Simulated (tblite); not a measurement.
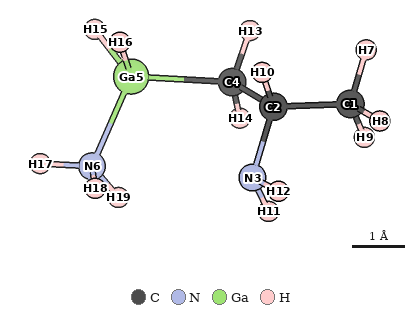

**Figure 1.** The starting structure (ball-and-stick view, seen at a tilt; atoms are numbered from 1 in the order of the input). Sticks mark near contacts. Bond lengths as drawn: C–C 1.53 to 1.54 Å, C–Ga 2.00 Å, C–H 1.10 to 1.12 Å, C–N 1.48 Å, Ga–H 1.60 to 1.62 Å, Ga–N 1.90 Å and H–N 1.04 to 1.05 Å.

C3H13GaN2: geometry relaxation (part 1 of 3)

The run: geometry relaxation of C3H13GaN2. Method and program: GFN2-xTB geometry optimisation, gas phase (tblite 0.8.0).

It belongs to a series of runs on one base structure; here: Al replaced by Ga.

The input
```
{"job": {"kind": "relax", "xc": "GFN2-xTB", "basis": "xTB"}, "charge": 0, "multiplicity": 1}
C     -2.505100     0.056000     0.384000
C     -1.127500    -0.114300    -0.248500
N     -0.564900    -1.442300     0.087000
C     -0.170900     0.991600     0.234100
Ga     1.604200     0.915500    -0.692300
N      2.654200    -0.500600     0.027800
H     -2.939300     1.046300     0.092200
H     -3.192500    -0.731200     0.025100
H     -2.451600     0.000100     1.494300
H     -1.231300    -0.035900    -1.339100
H     -0.577500    -1.573800     1.119900
H     -1.201400    -2.174400    -0.325400
H     -0.613800     1.984500     0.043500
H      0.009800     0.895100     1.333500
H      2.369300     2.326000    -0.492200
H      1.365600     0.655600    -2.258000
H      3.675100    -0.269300    -0.061000
H      2.457900    -1.394400    -0.479700
H      2.430200    -0.625100     1.047400
```

The first line tells a small driver script what to run in tblite; the rest is the geometry in Å.

Hardware: 1 CPU thread, shared host.

Command:
```bash
OMP_NUM_THREADS=1 python <driver script> task.json out
```

Log
```
step      E/eV     max force
  0    -545.33518    2.593
  1    -545.56353    1.791
  2    -545.68423    0.874
  3    -545.73021    0.574
  4    -545.76457    0.427
  5    -545.77991    0.374
  6    -545.80024    0.350
  7    -545.81581    0.361
  8    -545.82852    0.275
  9    -545.83694    0.213
 10    -545.84567    0.236
 11    -545.85405    0.180
 12    -545.86006    0.170
 13    -545.86458    0.148
 14    -545.86898    0.176
 15    -545.87366    0.182
 16    -545.87851    0.179
 17    -545.88321    0.160
 18    -545.88757    0.148
 19    -545.89173    0.154
 20    -545.89628    0.179
 21    -545.90219    0.193
 22    -545.90997    0.268
 23    -545.91823    0.248
 24    -545.92534    0.216
 25    -545.93141    0.159
 26    -545.93716    0.197
 27    -545.94433    0.229
 28    -545.95317    0.242
 29    -545.96233    0.201
 30    -545.97159    0.221
 31    -545.98207    0.271
 32    -545.99343    0.243
 33    -546.00249    0.218
 34    -546.00809    0.193
 35    -546.01167    0.155
 36    -546.01431    0.151
 37    -546.01714    0.161
 38    -546.01999    0.165
 39    -546.02358    0.121
 40    -546.02579    0.137
 41    -546.02864    0.148
 42    -546.03045    0.131
 43    -546.03223    0.124
 44    -546.03378    0.125
 45    -546.03506    0.120
 46    -546.03600    0.089
 47    -546.03683    0.062
 48    -546.03773    0.088
 49    -546.03874    0.101
 50    -546.03986    0.121
 51    -546.04109    0.106
 52    -546.04228    0.081
 53    -546.04320    0.066
 54    -546.04386    0.069
 55    -546.04451    0.075
 56    -546.04542    0.072
 57    -546.04669    0.097
 58    -546.04809    0.094
 59    -546.04936    0.106
 60    -546.05051    0.092
 61    -546.05155    0.064
 62    -546.05246    0.071
 63    -546.05311    0.066
 64    -546.05366    0.058
 65    -546.05427    0.058
 66    -546.05490    0.052
 67    -546.05533    0.037
 68    -546.05557    0.028
 69    -546.05573    0.028
 70    -546.05588    0.026
 71    -546.05599    0.022
 72    -546.05607    0.019
 73    -546.05617    0.022
 74    -546.05632    0.029
 75    -546.05650    0.035
 76    -546.05663    0.025
 77    -546.05670    0.018
 78    -546.05674    0.013
 79    -546.05677    0.014
 80    -546.05682    0.018
 81    -546.05687    0.020
 82    -546.05693    0.020
 83    -546.05701    0.023
 84    -546.05711    0.025
 85    -546.05721    0.027
 86    -546.05732    0.028
 87    -546.05747    0.029
 88    -546.05763    0.027
 89    -546.05778    0.027
 90    -546.05788    0.024
 91    -546.05798    0.021
 92    -546.05808    0.021
 93    -546.05816    0.018
 94    -546.05822    0.019
 95    -546.05827    0.016
 96    -546.05832    0.018
 97    -546.05843    0.024
 98    -546.05856    0.026
 99    -546.05866    0.019
100    -546.05872    0.015
101    -546.05875    0.013
102    -546.05879    0.013
103    -546.05883    0.016
104    -546.05885    0.014
105    -546.05888    0.011
106    -546.05891    0.011
107    -546.05895    0.020
108    -546.05900    0.024
109    -546.05906    0.019
110    -546.05912    0.016
111    -546.05918    0.016
112    -546.05922    0.022
113    -546.05927    0.020
114    -546.05930    0.017
115    -546.05934    0.014
116    -546.05937    0.015
117    -546.05940    0.016
118    -546.05944    0.016
119    -546.05949    0.020
120    -546.05954    0.019
121    -546.05959    0.021
122    -546.05962    0.017
123    -546.05966    0.013
124    -546.05969    0.014
125    -546.05972    0.013
126    -546.05975    0.013
127    -546.05978    0.011
128    -546.05980    0.010
```

Trajectory as extended XYZ (Å, eV, eV/Å), 26 of the 129 frames kept, from step=0 to step=128
```
19
Properties=species:S:1:pos:R:3:forces:R:3 step=0 energy=-545.33518
C    -2.5051    0.0560    0.3840   -0.8220   0.4500   0.0740
C    -1.1275   -0.1143   -0.2485   -0.0410   0.1300   0.7590
N    -0.5649   -1.4423    0.0870   -0.3400  -0.4240  -0.2340
C    -0.1709    0.9916    0.2341    0.3820  -0.3450   0.2880
Ga    1.6042    0.9155   -0.6923   -1.2770   1.7640  -1.4070
N     2.6542   -0.5006    0.0278    1.3720  -1.3040   0.8190
H    -2.9393    1.0463    0.0922    0.3280  -0.8290   0.3400
H    -3.1925   -0.7312    0.0251    0.2050   0.3150   0.2030
H    -2.4516    0.0001    1.4943   -0.0160   0.0820  -0.7220
H    -1.2313   -0.0359   -1.3391    0.1510  -0.1790   0.0960
H    -0.5775   -1.5738    1.1199   -0.1420   0.1780  -0.8480
H    -1.2014   -2.1744   -0.3254    0.8130   0.8450   0.6090
H    -0.6138    1.9845    0.0435   -0.1170  -0.3190   0.2530
H     0.0098    0.8951    1.3335   -0.5370   0.1640  -0.3580
H     2.3693    2.3260   -0.4922    0.0910  -0.6580   0.0170
H     1.3656    0.6556   -2.2580    0.4310  -0.0900   0.4330
H     3.6751   -0.2693   -0.0610   -0.9250  -0.4430   0.1440
H     2.4579   -1.3944   -0.4797    0.1590   0.6990   0.5810
H     2.4302   -0.6251    1.0474    0.2870  -0.0360  -1.0480
19
Properties=species:S:1:pos:R:3:forces:R:3 step=5 energy=-545.77991
C    -2.5235    0.0594    0.3840   -0.1100   0.0290   0.0510
C    -1.1352   -0.1080   -0.2221    0.0260  -0.0310  -0.0280
N    -0.5519   -1.4185    0.0708    0.0540  -0.1050   0.0730
C    -0.1710    0.9747    0.2495   -0.1270   0.1410   0.1260
Ga    1.5093    1.0447   -0.7935    0.0110  -0.1750   0.1300
N     2.6887   -0.5231    0.0387   -0.0170   0.0700  -0.0460
H    -2.9384    1.0250    0.1091   -0.0520   0.0180  -0.0060
H    -3.1974   -0.7210    0.0346   -0.0580  -0.0300  -0.0060
H    -2.4609    0.0089    1.4693   -0.0430  -0.0050   0.0870
H    -1.2158   -0.0520   -1.3120   -0.0090   0.0370  -0.1610
H    -0.5808   -1.5604    1.0796    0.1290   0.0780   0.0660
H    -1.1637   -2.1416   -0.3061    0.1050   0.0280  -0.1210
H    -0.6374    1.9509    0.0756   -0.2940   0.1260   0.0970
H    -0.0390    0.9087    1.3356   -0.0630  -0.0230   0.1010
H     2.3946    2.2676   -0.4918    0.2350   0.0310  -0.0060
H     1.4152    0.6379   -2.2529    0.1500  -0.1040  -0.3270
H     3.6822   -0.3082   -0.0488   -0.0810  -0.1880   0.0450
H     2.4668   -1.3913   -0.4514    0.0550   0.0970   0.0880
H     2.4486   -0.6445    1.0243    0.0900   0.0060  -0.1640
19
Properties=species:S:1:pos:R:3:forces:R:3 step=10 energy=-545.84567
C    -2.5414    0.0549    0.3891    0.0520  -0.0470  -0.0410
C    -1.1441   -0.1031   -0.2206   -0.0220   0.0850  -0.0070
N    -0.5317   -1.4029    0.0754    0.0650   0.1670  -0.0400
C    -0.2147    1.0092    0.2730   -0.0180   0.0280  -0.1140
Ga    1.4882    1.0439   -0.8101    0.0160   0.0290   0.0170
N     2.6939   -0.5152    0.0265   -0.0300  -0.0230  -0.0180
H    -2.9553    1.0200    0.1135   -0.0620   0.0240  -0.0210
H    -3.2168   -0.7235    0.0404   -0.0470  -0.0620  -0.0070
H    -2.4800    0.0092    1.4765   -0.0180  -0.0310   0.0090
H    -1.2125   -0.0469   -1.3205   -0.0460   0.0340   0.1370
H    -0.5450   -1.5399    1.0857    0.0170  -0.0140  -0.0350
H    -1.1163   -2.1323   -0.3293    0.1020  -0.0140   0.0470
H    -0.7325    1.9682    0.1245   -0.0330  -0.0260   0.0850
H    -0.0755    0.9090    1.3607    0.0080   0.0270  -0.1100
H     2.4664    2.2402   -0.4995   -0.0140  -0.1470  -0.0650
H     1.4783    0.6087   -2.3153    0.0310   0.0200   0.1830
H     3.6933   -0.3606   -0.0418    0.1930   0.0560  -0.0710
H     2.4703   -1.3866   -0.4415   -0.1110  -0.1520  -0.1420
H     2.4656   -0.6430    1.0060   -0.0850   0.0460   0.1920
19
Properties=species:S:1:pos:R:3:forces:R:3 step=15 energy=-545.87366
C    -2.5564    0.0467    0.3890   -0.0220  -0.0100   0.0240
C    -1.1549   -0.0856   -0.2185   -0.0440  -0.0110  -0.0060
N    -0.4994   -1.3651    0.0713   -0.0130   0.0060   0.0130
C    -0.2403    1.0398    0.2615   -0.0280   0.0080   0.0550
Ga    1.4814    1.0415   -0.8019   -0.0120  -0.0740   0.0260
N     2.7025   -0.5354    0.0258   -0.0380   0.0140  -0.0040
H    -2.9817    1.0123    0.1117   -0.0060  -0.1310   0.0360
H    -3.2300   -0.7397    0.0408    0.0880   0.0340   0.0090
H    -2.4959   -0.0014    1.4786   -0.0320  -0.0080  -0.0570
H    -1.2316   -0.0299   -1.3105   -0.0550   0.0080  -0.0940
H    -0.5165   -1.5242    1.0787    0.0550   0.0940   0.0040
H    -1.0524   -2.1208   -0.3313    0.0860   0.0410  -0.0550
H    -0.7901    1.9829    0.1669    0.0420   0.0940  -0.0760
H    -0.0820    0.9165    1.3413    0.0840   0.0060   0.0390
H     2.5022    2.1865   -0.5208    0.0360   0.0240   0.0400
H     1.5161    0.5971   -2.2922   -0.0530  -0.0390   0.0530
H     3.7091   -0.3832   -0.0562   -0.1710  -0.0620  -0.0050
H     2.4483   -1.3992   -0.4544    0.0190   0.0650   0.1170
H     2.4618   -0.6295    1.0127    0.0620  -0.0580  -0.1180
19
Properties=species:S:1:pos:R:3:forces:R:3 step=20 energy=-545.89628
C    -2.5662    0.0293    0.3916   -0.0230  -0.0110   0.0060
C    -1.1695   -0.0636   -0.2245    0.0720   0.0410   0.0100
N    -0.4649   -1.3163    0.0642    0.0760   0.0090  -0.0430
C    -0.2651    1.0713    0.2590    0.0770   0.0470  -0.0270
Ga    1.4714    1.0237   -0.7767    0.0150   0.0780  -0.0150
N     2.6803   -0.5413    0.0190    0.0000  -0.0990   0.0630
H    -3.0184    0.9766    0.1175   -0.0530   0.0850  -0.0210
H    -3.2181   -0.7643    0.0363   -0.0140  -0.1410  -0.0330
H    -2.5173   -0.0181    1.4771    0.0450  -0.0390   0.0850
H    -1.2702   -0.0111   -1.3192    0.0530   0.0310   0.0560
H    -0.4743   -1.4724    1.0721    0.0060   0.0460  -0.0300
H    -0.9648   -2.0991   -0.3523    0.0130   0.0240  -0.0140
H    -0.8052    2.0219    0.1735    0.0500  -0.0050   0.0020
H    -0.0587    0.9303    1.3310   -0.1280   0.0470   0.0030
H     2.5354    2.1418   -0.5215   -0.0350   0.0110   0.0750
H     1.5176    0.5677   -2.2459   -0.0740  -0.0890  -0.1360
H     3.6845   -0.4130   -0.0801    0.0260   0.0560  -0.0570
H     2.4212   -1.4120   -0.4365   -0.0880  -0.0760  -0.0490
H     2.4724   -0.6423    1.0077   -0.0160  -0.0150   0.1260
19
Properties=species:S:1:pos:R:3:forces:R:3 step=26 energy=-545.93716
C    -2.5799   -0.0088    0.3989    0.1860  -0.0410  -0.0510
C    -1.1723   -0.0091   -0.2286    0.0000   0.0880  -0.0290
N    -0.3791   -1.2179    0.0328   -0.0900   0.1040  -0.0060
C    -0.2822    1.1399    0.2545   -0.0730   0.0230   0.0090
Ga    1.4639    1.0073   -0.7665   -0.0840  -0.1290  -0.0320
N     2.6356   -0.6015    0.0442   -0.0900   0.1030  -0.0450
H    -3.0959    0.9147    0.1305    0.0680  -0.1320   0.0420
H    -3.1690   -0.8515    0.0270    0.0710   0.0760   0.0520
H    -2.5297   -0.0698    1.4885    0.0480  -0.0050  -0.0910
H    -1.2972    0.0488   -1.3194    0.0790   0.0700   0.0260
H    -0.3890   -1.3638    1.0413    0.0530  -0.1100  -0.0200
H    -0.8107   -2.0336   -0.3959   -0.0570   0.0200   0.0270
H    -0.7996    2.1008    0.1704   -0.0640  -0.0130  -0.0400
H    -0.0932    0.9912    1.3278   -0.0650   0.0800   0.0270
H     2.5707    2.0865   -0.4720   -0.0630  -0.0470  -0.0590
H     1.4651    0.4707   -2.2338    0.0030   0.0800   0.0950
H     3.6213   -0.4456   -0.1467    0.0500  -0.0560   0.0080
H     2.3330   -1.4603   -0.4069   -0.0180  -0.0510   0.0430
H     2.4983   -0.6886    1.0464    0.0460  -0.0600   0.0440
19
Properties=species:S:1:pos:R:3:forces:R:3 step=31 energy=-545.98207
C    -2.5401   -0.0572    0.3942   -0.1900   0.0040   0.0690
C    -1.1578    0.0694   -0.2406   -0.0030  -0.1040   0.0710
N    -0.2981   -1.0995   -0.0084    0.0620  -0.1790  -0.0610
C    -0.3180    1.2365    0.2583   -0.0230   0.0440   0.1120
Ga    1.4150    0.9401   -0.7415    0.0120   0.1060   0.1830
N     2.5729   -0.6529    0.0729    0.1730  -0.1910   0.0840
H    -3.1497    0.8089    0.1549    0.0330   0.1140  -0.0390
H    -3.0727   -0.9337    0.0294    0.0540  -0.1150  -0.1050
H    -2.4909   -0.1341    1.4789    0.1750   0.0240   0.0720
H    -1.2773    0.1630   -1.3273   -0.0090  -0.0510  -0.0300
H    -0.2741   -1.2978    0.9937   -0.0100   0.1810  -0.0400
H    -0.6918   -1.9358   -0.4326   -0.1090   0.0030  -0.1540
H    -0.8337    2.1899    0.1395   -0.1000   0.0710  -0.1140
H    -0.1786    1.1101    1.3390    0.0230   0.0590   0.1020
H     2.5549    1.9933   -0.4569   -0.0330  -0.0600  -0.1080
H     1.4016    0.4036   -2.1923   -0.0180   0.0090   0.0040
H     3.5419   -0.5113   -0.2123   -0.0630  -0.0360   0.0030
H     2.2301   -1.5187   -0.3423    0.0290   0.0590   0.0210
H     2.5566   -0.7645    1.0859   -0.0020   0.0630  -0.0700
19
Properties=species:S:1:pos:R:3:forces:R:3 step=36 energy=-546.01431
C    -2.5265   -0.0828    0.3973    0.0900  -0.0040  -0.0060
C    -1.1512    0.0928   -0.2391    0.0150   0.1010  -0.0540
N    -0.2677   -1.0662   -0.0463   -0.0620   0.0820  -0.0170
C    -0.3509    1.2821    0.2830    0.0530   0.0010  -0.0320
Ga    1.3831    0.9160   -0.6980    0.0090  -0.0110   0.0040
N     2.5680   -0.6962    0.0971   -0.0690   0.0530  -0.0460
H    -3.1542    0.7735    0.1637   -0.0100  -0.0210   0.0320
H    -3.0092   -0.9825    0.0168   -0.0610  -0.0120   0.0350
H    -2.4275   -0.1588    1.4804   -0.0590  -0.0200   0.0000
H    -1.2601    0.2087   -1.3266   -0.0850  -0.0070   0.0200
H    -0.2230   -1.2470    0.9578    0.0000  -0.0280  -0.0560
H    -0.6825   -1.8894   -0.4787    0.0040  -0.0280   0.0070
H    -0.8725    2.2279    0.0949    0.0170  -0.1030   0.0110
H    -0.2321    1.1956    1.3727   -0.1070   0.0360  -0.0270
H     2.5384    1.9438   -0.4821    0.1050   0.0590  -0.0110
H     1.3626    0.3885   -2.1592   -0.0550  -0.0070   0.0710
H     3.5136   -0.5551   -0.2405    0.1470  -0.0230  -0.0270
H     2.1910   -1.5483   -0.3068    0.0240  -0.0670  -0.0020
H     2.5908   -0.7933    1.1062    0.0430  -0.0020   0.0990
```

Time and hardware: the GFN2-xTB geometry optimisation behind this (19 atoms in its input) needed 0.88 s of wall time on one thread of Arm Neoverse V1, with a peak memory of 0.18 GiB. The machine was shared with other jobs.
